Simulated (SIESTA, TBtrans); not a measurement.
# Transport through 1,3-diethynylbenzene between adatoms on two Au(111) faces, 3 x 3 cell, part 2 of 3

A study of how the conductance of 1,3-diethynylbenzene between adatoms on two Au(111) faces, 3 x 3 cell changes with the level of theory. The current runs along the third cell vector; the first and last atoms are layers of the leads.

SIESTA 5.4.2 and TBtrans 5.4.2; PBE, numerical atomic orbitals (DZP), PseudoDojo norm-conserving files converted to PSML; other levels are named step by step (the session's first sound run).

So far. Step 2 (Bulk run of the lead): SIESTA lists orbital radii in bohr. The longest on the lead's atoms, 6.13 bohr, is 3.24 Å, so two such orbitals overlap up to 6.49 Å; the nearest atoms of layers two apart are 9.78 Å apart. The projectors of the pseudopotentials let the Hamiltonian reach a little farther than the overlap.

## 3. The junction at zero bias, case PBE, DZP

This step: PBE, numerical atomic orbitals (DZP), PseudoDojo norm-conserving files converted to PSML; periodic run of the junction (SIESTA 5.4.2).

The junction runs as a periodic cell, and its Hamiltonian is saved for the transmission.

DEV.fdf

```
SystemLabel DEV
NumberOfAtoms 88
NumberOfSpecies 3
%block ChemicalSpeciesLabel
  1 79 Au
  2 6 C
  3 1 H
%endblock ChemicalSpeciesLabel
LatticeConstant 1.0 Ang
%block LatticeVectors
  8.845906 0.000000 0.000000
  4.422953 7.660779 0.000000
  0.000000 0.000000 32.082881
%endblock LatticeVectors
AtomicCoordinatesFormat Ang
%block AtomicCoordinatesAndAtomicSpecies
  0.000000 0.000000 1.203775 1
  1.474318 2.553593 1.203775 1
  2.948635 5.107186 1.203775 1
  2.948635 0.000000 1.203775 1
  4.422953 2.553593 1.203775 1
  5.897271 5.107186 1.203775 1
  5.897271 0.000000 1.203775 1
  7.371588 2.553593 1.203775 1
  8.845906 5.107186 1.203775 1
  1.474318 0.851198 3.611326 1
  2.948635 3.404791 3.611326 1
  4.422953 5.958384 3.611326 1
  4.422953 0.851198 3.611326 1
  5.897271 3.404791 3.611326 1
  7.371588 5.958384 3.611326 1
  7.371588 0.851198 3.611326 1
  8.845906 3.404791 3.611326 1
  10.320223 5.958384 3.611326 1
  2.948635 1.702395 6.018877 1
  4.422953 4.255988 6.018877 1
  5.897271 6.809581 6.018877 1
  5.897271 1.702395 6.018877 1
  7.371588 4.255988 6.018877 1
  8.845906 6.809581 6.018877 1
  8.845906 1.702395 6.018877 1
  10.320223 4.255988 6.018877 1
  11.794541 6.809581 6.018877 1
  4.422953 2.553593 8.185672 1
  4.976387 2.873128 10.144036 2
  5.495919 3.173089 11.184267 2
  7.801232 4.504101 11.487273 3
  6.114542 3.530261 12.424052 2
  7.324566 4.228889 12.425235 2
  8.870751 5.121606 13.633889 3
  7.929455 4.578133 13.633889 2
  5.508984 3.180632 13.633890 2
  4.567163 2.636855 13.633890 3
  7.324567 4.228890 14.842544 2
  6.114543 3.530261 14.843727 2
  7.801233 4.504101 15.780506 3
  5.495920 3.173089 16.083513 2
  4.976387 2.873128 17.123743 2
  4.422953 2.553593 19.082107 1
  1.474318 0.851198 21.248903 1
  2.948635 3.404791 21.248903 1
  4.422953 5.958384 21.248903 1
  4.422953 0.851198 21.248903 1
  5.897271 3.404791 21.248903 1
  7.371588 5.958384 21.248903 1
  7.371588 0.851198 21.248903 1
  8.845906 3.404791 21.248903 1
  10.320223 5.958384 21.248903 1
  2.948635 1.702395 23.656453 1
  4.422953 4.255988 23.656453 1
  5.897271 6.809581 23.656453 1
  5.897271 1.702395 23.656453 1
  7.371588 4.255988 23.656453 1
  8.845906 6.809581 23.656453 1
  8.845906 1.702395 23.656453 1
  10.320223 4.255988 23.656453 1
  11.794541 6.809581 23.656453 1
  0.000000 0.000000 26.064004 1
  1.474318 2.553593 26.064004 1
  2.948635 5.107186 26.064004 1
  2.948635 0.000000 26.064004 1
  4.422953 2.553593 26.064004 1
  5.897271 5.107186 26.064004 1
  5.897271 0.000000 26.064004 1
  7.371588 2.553593 26.064004 1
  8.845906 5.107186 26.064004 1
  1.474318 0.851198 28.471555 1
  2.948635 3.404791 28.471555 1
  4.422953 5.958384 28.471555 1
  4.422953 0.851198 28.471555 1
  5.897271 3.404791 28.471555 1
  7.371588 5.958384 28.471555 1
  7.371588 0.851198 28.471555 1
  8.845906 3.404791 28.471555 1
  10.320223 5.958384 28.471555 1
  2.948635 1.702395 30.879105 1
  4.422953 4.255988 30.879105 1
  5.897271 6.809581 30.879105 1
  5.897271 1.702395 30.879105 1
  7.371588 4.255988 30.879105 1
  8.845906 6.809581 30.879105 1
  8.845906 1.702395 30.879105 1
  10.320223 4.255988 30.879105 1
  11.794541 6.809581 30.879105 1
%endblock AtomicCoordinatesAndAtomicSpecies
XC.Functional GGA
XC.Authors PBE
PAO.BasisSize DZP
PAO.EnergyShift 0.01 Ry
PAO.SplitNorm 0.15
Mesh.Cutoff 300 Ry
ElectronicTemperature 300 K
Spin non-polarized
MaxSCFIterations 200
SCF.MustConverge true
SCF.DM.Tolerance 0.0001
SCF.H.Tolerance 0.001 eV
SCF.Mixer.Method Pulay
SCF.Mixer.Weight 0.05
SCF.Mixer.History 10
WriteMullikenPop 1
%block kgrid.MonkhorstPack
  4 0 0 0.0
  0 4 0 0.0
  0 0 2 0.0
%endblock kgrid.MonkhorstPack
%block TS.Elecs
  Left
  Right
%endblock TS.Elecs
%block TS.Elec.Left
  HS ELEC.TSHS
  chemical-potential Left
  semi-inf-direction -A3
  electrode-position 1
  bulk false
  Eta 0.0001 eV
  Out-of-core true
  tbt.Out-of-core false
%endblock TS.Elec.Left
%block TS.Elec.Right
  HS ELEC.TSHS
  chemical-potential Right
  semi-inf-direction +A3
  electrode-position end -1
  bulk false
  Eta 0.0001 eV
  Out-of-core true
  tbt.Out-of-core false
%endblock TS.Elec.Right
%block TS.ChemPots
  Left
  Right
%endblock TS.ChemPots
%block TS.ChemPot.Left
  mu V/2
  contour.eq
    begin
      C-Left
      T-Left
    end
%endblock TS.ChemPot.Left
%block TS.Contour.C-Left
  part circle
  from -130.0 eV + V/2 to -10 kT + V/2
  points 40
  method g-legendre
%endblock TS.Contour.C-Left
%block TS.Contour.T-Left
  part tail
  from prev to inf
  points 10
  method g-fermi
%endblock TS.Contour.T-Left
%block TS.ChemPot.Right
  mu -V/2
  contour.eq
    begin
      C-Right
      T-Right
    end
%endblock TS.ChemPot.Right
%block TS.Contour.C-Right
  part circle
  from -130.0 eV - V/2 to -10 kT - V/2
  points 40
  method g-legendre
%endblock TS.Contour.C-Right
%block TS.Contour.T-Right
  part tail
  from prev to inf
  points 10
  method g-fermi
%endblock TS.Contour.T-Right
TS.Elecs.Neglect.Principal true
TS.Contours.Eq.Pole 2.5 eV
%block TS.Contours.nEq
  neq
%endblock TS.Contours.nEq
%block TS.Contour.nEq.neq
  part line
  from -|V|/2 - 5 kT to |V|/2 + 5 kT
  delta 0.02 eV
  method mid-rule
%endblock TS.Contour.nEq.neq
SaveElectrostaticPotential true
DM.UseSaveDM true
SolutionMethod diagon
TS.HS.Save true
```

On the command line:

```sh
OMP_NUM_THREADS=1 mpirun -n 4 siesta DEV.fdf > dzp.scf0.out
```

The log of the run:

```text
[set-up: chosen lines alone; mixer, timer, moment and ruler lines and repeats of a warning are left out throughout]
                           *  WELCOME TO SIESTA  *
reinit: Reading from file DEV.fdf
reinit: System Label: DEV
Semicore shell(s) with  8 electrons included in the valence for Au
# WARNING: This information might be incomplete!
siesta: System type = bulk
initatomlists: Number of atoms, orbitals, and projectors:     88  1556  1950
redata: Spin configuration                          = none
redata: Mesh Cutoff                                 =   300.0000 Ry
redata: Max. number of SCF Iter                     =      200
Total number of electrons:  1450.000000
siesta: k-grid: Number of k-points = 23
Attempting to read DM from file... Failed...
InitMesh: MESH = 80 x 80 x 360 = 2304000
InitMesh: Mesh cutoff (required, used) =   300.000   301.395 Ry
[...]
iscf     Eharris(eV)        E_KS(eV)     FreeEng(eV)     dDmax    Ef(eV) dHmax(eV)
   scf:    1  -296067.016968  -298660.885410  -298660.952555  1.903876  0.025231116.247101
   scf:    2  -286893.403175  -296281.328474  -296281.419816  2.162542 -1.128784192.685024
   scf:    3  -298425.918096  -299703.046467  -299703.116277  1.848790 -0.985563 44.975285
   scf:    4  -299937.621116  -299840.277885  -299840.370649  0.219360 -1.465093 26.312951
   scf:    5  -299877.810803  -299865.696525  -299865.788079  0.081837 -1.605978 22.701681
   scf:    6  -300011.283018  -299949.761823  -299949.882034  0.265080 -2.290934  8.740598
   scf:    7  -299202.632543  -299742.400016  -299742.475009  0.313034 -3.044392 61.375148
   scf:    8  -299974.234044  -299868.835494  -299868.922166  0.156021 -3.044167 44.444944
   scf:    9  -300052.723057  -300000.066672  -300000.131904  0.168170 -3.041535 10.602714
   scf:   10  -300010.081535  -300008.388249  -300008.454385  0.062649 -3.032660  2.203316
   scf:   11  -300008.943362  -300008.820246  -300008.881069  0.020370 -3.004863  2.508002
   scf:   12  -300008.992713  -300009.064623  -300009.124475  0.023609 -3.007483  2.468127
   scf:   13  -300009.229707  -300009.347384  -300009.410785  0.012239 -3.035728  0.803527
   scf:   14  -300009.059476  -300009.254889  -300009.319363  0.007452 -3.045425  1.641475
   scf:   15  -300009.437015  -300009.454781  -300009.516570  0.010026 -3.030813  0.472327
   scf:   16  -300009.461633  -300009.459775  -300009.522232  0.001687 -3.034292  0.231284
   scf:   17  -300009.467621  -300009.464374  -300009.527500  0.003207 -3.037399  0.192173
   scf:   18  -300009.462623  -300009.464285  -300009.528091  0.005476 -3.044372  0.248664
   scf:   19  -300009.469882  -300009.467691  -300009.531376  0.002129 -3.046538  0.135511
   scf:   20  -300009.468882  -300009.469077  -300009.532553  0.001259 -3.046905  0.056835
   scf:   21  -300009.468479  -300009.468859  -300009.532322  0.000441 -3.047467  0.093986
   scf:   22  -300009.469163  -300009.469027  -300009.532566  0.000262 -3.048358  0.072376
   scf:   23  -300009.469067  -300009.469216  -300009.532937  0.000478 -3.050038  0.006307
   scf:   24  -300009.469212  -300009.469215  -300009.532958  0.000112 -3.050433  0.004245
   scf:   25  -300009.469187  -300009.469202  -300009.532970  0.000076 -3.050762  0.005667
   scf:   26  -300009.469163  -300009.469184  -300009.532998  0.000159 -3.051875  0.003996
   scf:   27  -300009.469179  -300009.469182  -300009.533000  0.000051 -3.052150  0.002938
   scf:   28  -300009.469171  -300009.469177  -300009.533000  0.000037 -3.052317  0.002457
   scf:   29  -300009.469168  -300009.469173  -300009.533001  0.000023 -3.052420  0.001707
   scf:   30  -300009.469174  -300009.469173  -300009.533001  0.000046 -3.052416  0.000691
SCF Convergence by DM+H criterion
max |DM_out - DM_in|         :     0.0000458678
max |H_out - H_in|      (eV) :     0.0006914562
SCF cycle converged after 30 iterations
[...]
siesta: E_KS(eV) =          -300009.4692
[...]
Max    6.603897    constrained
[...]
[... cut ...]
[...]
siesta: Final energy (eV):
siesta:  Band Struct. =  -48657.304276
siesta:       Kinetic =   86670.213597
siesta:       Hartree =  964954.628387
siesta:         Edftu =       0.000000
siesta:       Eso     =       0.000000
siesta:    Ext. field =       0.000000
siesta:         Exch. =  -49924.118476
siesta:         Corr. =   -3095.902474
siesta:     Bulk bias =       0.000000
siesta:   Exch.-corr. =  -53020.020950
siesta:  Ion-electron =-2026963.507217
siesta:       Ion-ion =  728349.217010
siesta:       Ekinion =       0.000000
siesta: D3 dispersion =       0.000000
siesta:         Total = -300009.469173
siesta:         Fermi =      -3.052416
[...]
WARNING: BASIS_ENTHALPY and BASIS_HARRIS_ENTHALPY files are deprecated. They will be removed in future releases.
[...]
dhscf: Vacuum level (max, mean) =    2.423081    2.171758 eV
[...]
Job completed
Job completed
```

The job ended after 53 min (4 MPI ranks of Arm Neoverse V1, shared host; peak memory 1.7 GiB).

This step gave:

```yaml
free_energy: -300009.5330 eV
fermi_energy: -3.052 eV
orbitals: 1556
```

This run is periodic; the leads' self-energies come in only at the next step. The largest force on an atom between the electrode layers is 7.4 eV/Å, so this geometry lies far from its minimum at this level.

## 4. Transmission at zero bias, case PBE, DZP

This step: PBE, numerical atomic orbitals (DZP), PseudoDojo norm-conserving files converted to PSML; Hamiltonian of the periodic cell between leads' self-energies (TBtrans 5.4.2).

T(E) comes from the Green function of the saved Hamiltonian with both leads attached, energy by energy.

TBT.fdf

```
TS.Voltage 0 eV
TBT.HS DEV.TSHS
%block TBT.k
  4 0 0 0.0
  0 4 0 0.0
  0 0 1 0.0
%endblock TBT.k
%block TBT.Contour.line
  from -1.02 eV to 1.02 eV
  delta 0.04 eV
  method mid-rule
%endblock TBT.Contour.line
TBT.T.Bulk true
TBT.DOS.Gf true
TBT.T.Eig 3
TBT.Elecs.Eta 0.0001 eV
%include DEV.fdf
```

On the command line:

```sh
OMP_NUM_THREADS=1 mpirun -n 4 tbtrans TBT.fdf > dzp.tbt0.out
```

The log of the run:

```text
[set-up: chosen lines alone; mixer, timer, moment and ruler lines and repeats of a warning are left out throughout]
                           *  WELCOME TO TBtrans  *
reinit: Reading from file TBT.fdf
reinit: System Label: DEV
tbt: Number of transport k-points = 10
tbt: Electronic temperature (reference)             =  300.0000 K
tbt: No applied bias
tbt:           >> Electrodes <<
tbt: >> Left
tbt:   Chemical shift                               =    0.000000 eV
tbt:   Electronic temperature                       =  300.000000 K
tbt:   Electrode self-energy imaginary Eta          =  0.1000E-03 eV
tbt: >> Right
tbt:   Chemical shift                               =    0.000000 eV
tbt:   Electronic temperature                       =  300.000000 K
tbt:   Electrode self-energy imaginary Eta          =  0.1000E-03 eV
ts:              >> TBtrans contour <<
 Left principal cell is perfect!
 Right principal cell is perfect!
Region (34): [A]-device
  [ 28 -- 61 ]
  [ 1 -- 27 ]
  [ 28 -- 31 ]
  [ 62 -- 88 ]
  [ 44 -- 61 ]
Region (4): [TRI] device region
tbt: [memory] sum of electrode and sparse: 52.482 MB
tbt: Estimated file size of DEV.TBT.nc: 3.053 MB
[...]
Currents (ensure entire Fermi function window):
Left -> Right, V [V] / I [A]:  0.00000     V /  0.00000     A
Left -> Right, V [V] / P [W]:  0.00000     V /  0.00000     W
```

The job ended after 31 min (4 MPI ranks; peak memory 0.64 GiB).

Numbers from this step:

```yaml
transmission_at_the_fermi_level: 0.01841
open_channels_of_the_lead: 7.685
conductance: 0.02832 G₀
thermopower: 158.7 μV/K
```

One spin. The transmission by energy, zero at the Fermi level:

| energy (eV) | transmission |
| --- | --- |
| -1.000 | 0.310 |
| -0.920 | 0.925 |
| -0.840 | 0.807 |
| -0.800 | 0.965 |
| -0.680 | 0.0706 |
| -0.520 | 0.158 |
| -0.440 | 0.838 |
| -0.400 | 0.477 |
| -0.240 | 0.541 |
| -0.200 | 0.943 |
| -0.080 | 0.0754 |
| 0.000 | 0.0184 |
| 0.080 | 0.00673 |
| 0.240 | 0.00160 |
| 0.400 | 7.8e-4 |
| 0.520 | 3.0e-4 |
| 0.680 | 1.5e-4 |
| 0.840 | 9.2e-5 |
| 1.000 | 6.4e-5 |

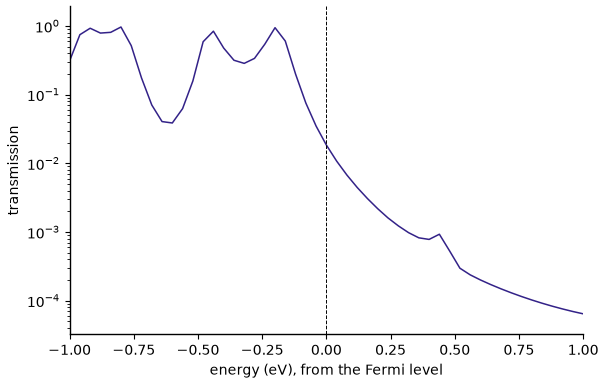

Transmission, plotted against energy.

At the mean Fermi level; k in fractions of b1, b2. Transmission by k:

| k1 | k2 | weight | t |
| --- | --- | --- | --- |
| -0.25 | 6.80e-18 | 0.125 | 0.01996 |
| 0 | 0 | 0.0625 | 0.0222 |
| 0.5 | -1.36e-17 | 0.0625 | 0.0128 |
| -0.25 | 0.25 | 0.125 | 0.01355 |
| 0 | 0.25 | 0.125 | 0.01996 |
| 0.25 | 0.25 | 0.125 | 0.01966 |
| 0.5 | 0.25 | 0.125 | 0.02027 |
| -0.25 | 0.5 | 0.125 | 0.02027 |
| 0 | 0.5 | 0.0625 | 0.0128 |
| 0.5 | 0.5 | 0.0625 | 0.01941 |

One spin. The open channels of the lead by energy, zero at the Fermi level:

| energy (eV) | open channels of the lead |
| --- | --- |
| -1.000 | 5.69 |
| -0.920 | 5.69 |
| -0.800 | 5.69 |
| -0.720 | 5.69 |
| -0.600 | 5.81 |
| -0.520 | 5.81 |
| -0.400 | 6.56 |
| -0.320 | 7.68 |
| -0.200 | 7.68 |
| -0.120 | 7.68 |
| 0.000 | 7.68 |
| 0.120 | 7.68 |
| 0.200 | 7.68 |
| 0.320 | 7.31 |
| 0.400 | 7.31 |
| 0.480 | 7.31 |
| 0.600 | 7.31 |
| 0.720 | 7.31 |
| 0.800 | 7.31 |
| 0.880 | 7.31 |
| 1.000 | 7.31 |

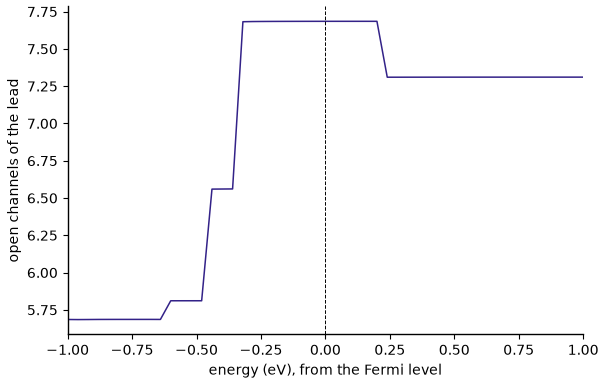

Open channels of the lead, plotted against energy.

The eigenchannel transmission by energy, zero at the Fermi level:

| energy (eV) | channel 1 | channel 2 |
| --- | --- | --- |
| -1.000 | 0.310 | 1.9e-4 |
| -0.880 | 0.787 | 6.8e-4 |
| -0.760 | 0.514 | 0.00242 |
| -0.640 | 0.0298 | 0.0106 |
| -0.520 | 0.153 | 0.00502 |
| -0.400 | 0.475 | 0.00176 |
| -0.280 | 0.336 | 8.7e-4 |
| -0.160 | 0.601 | 5.6e-4 |
| -0.040 | 0.0344 | 3.5e-4 |
| 0.000 | 0.0181 | 2.7e-4 |
| 0.040 | 0.0105 | 2.4e-4 |
| 0.160 | 0.00288 | 1.8e-4 |
| 0.280 | 0.00108 | 1.5e-4 |
| 0.400 | 6.1e-4 | 1.6e-4 |
| 0.520 | 2.3e-4 | 6.7e-5 |
| 0.640 | 1.2e-4 | 5.2e-5 |
| 0.760 | 7.5e-5 | 4.0e-5 |
| 0.880 | 5.5e-5 | 2.8e-5 |
| 1.000 | 4.8e-5 | 1.6e-5 |

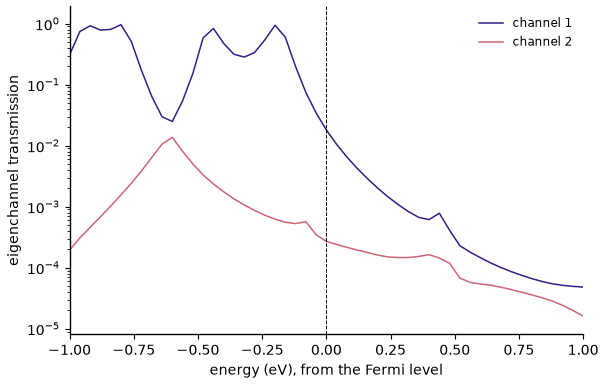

Eigenchannel transmission against energy.

The conductance is 0.0283 G0. That is a thermal mean; T at the Fermi level itself gives 0.0184 G0. The largest eigenchannels at the Fermi level pass 0.018 and 2.7e-4 (means over the transverse mesh). The thermopower is positive, since T(E) falls through the Fermi level. By hand: With G0 = 2e²/h = 77.48 µS, G = 0.0283 × 77.48 µS = 2.19 µS, a resistance of 456 kΩ a cell.

## 5. Self-consistent junction, 0 V, case basis SZP

This step: PBE, numerical atomic orbitals (SZP), PseudoDojo norm-conserving files converted to PSML; periodic run of the junction (SIESTA 5.4.2).

Changed here: basis SZP. A smaller basis is cheaper as a rule and a larger one more complete; the conductance shows what that is worth. The electrode was run again at this level first.

Edit DEV.fdf of step 3 so:

```diff
@@ -107,3 +107,3 @@
 XC.Authors PBE
-PAO.BasisSize DZP
+PAO.BasisSize SZP
 PAO.EnergyShift 0.01 Ry
```

On the command line:

```sh
OMP_NUM_THREADS=1 mpirun -n 4 siesta DEV.fdf > szp.scf0.out
```

The log of the run:

```text
[...]
initatomlists: Number of atoms, orbitals, and projectors:     88  1068  1950
siesta: k-grid: Number of k-points = 23
Attempting to read DM from file... Failed...
InitMesh: MESH = 80 x 80 x 360 = 2304000
[...]
iscf     Eharris(eV)        E_KS(eV)     FreeEng(eV)     dDmax    Ef(eV) dHmax(eV)
[...]
scf:   25  -299962.406936  -299962.406937  -299962.474688  0.000074 -3.190094  0.002846
   scf:   26  -299962.406929  -299962.406933  -299962.474690  0.000056 -3.190186  0.002195
   scf:   27  -299962.406916  -299962.406925  -299962.474694  0.000079 -3.190337  0.001138
   scf:   28  -299962.406921  -299962.406923  -299962.474695  0.000017 -3.190397  0.000572
[...]
SCF Convergence by DM+H criterion
max |DM_out - DM_in|         :     0.0000172740
max |H_out - H_in|      (eV) :     0.0005724538
SCF cycle converged after 28 iterations
siesta:         Total = -299962.406923
siesta:         Fermi =      -3.190397
dhscf: Vacuum level (max, mean) =    3.492692    2.692207 eV
Job completed
```

Wall time 19 min (4 MPI ranks); peak memory 1.4 GiB.

Numbers from this step:

* free energy: -299962.4747 eV
* Fermi energy: -3.190 eV
* orbitals: 1068

The largest force on an atom between the electrode layers is 9.6 eV/Å, so this geometry lies far from its minimum at this level.

[end of part 2 of 3]

[Logs are printed without paths, hosts, clocks, repeated set-up lines and the standing remarks that a program may print on its own settings, such as how far it seeks lower states.]

[Hosts, paths, dates, database ids (printed as entryN), source tags and the programs' standing remarks are cut or masked in the printed files.]

[The hand estimate by Mott's formula is printed only where it lies within 25 % of the full integral.]
